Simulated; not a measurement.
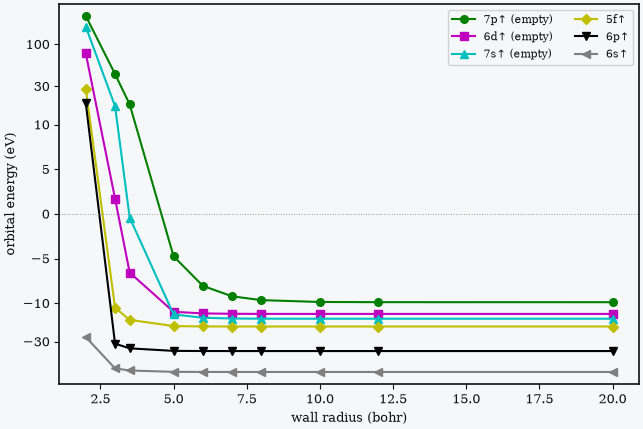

Cf²⁺ (Z = 98, 96 electrons) in the configuration [Rn] 5f10 (high spin). It is put inside a hard spherical wall of varying radius. Computed with the in-house radial solver: scalar-relativistic Kohn-Sham, LDA (Slater exchange, Perdew-Wang correlation), spin-polarised, spherical densities, finite nucleus. The plot shows the outer orbital energies (spin up), on a scale that is linear within ±10 eV and logarithmic beyond.

How do the levels move, and do any cross?

The levels rise as the wall closes in: 7p↑ goes from −9.89 eV at 20 bohr to 224.5 eV at 2 bohr and passes zero between 5 and 3.5 bohr. On compression 6d↑ drops below 7s↑ between 5 and 3.5 bohr; the level of higher l rises less. The fastest to rise is 7p↑ (by 234.4 eV), the slowest 6s↑ (by 45.3 eV): the wall presses hardest on the most extended orbitals.

Timing: 10 timed runs behind this needed 0.3 to 0.38 s of wall time each (median 0.37 s), on one thread (processor not recorded).
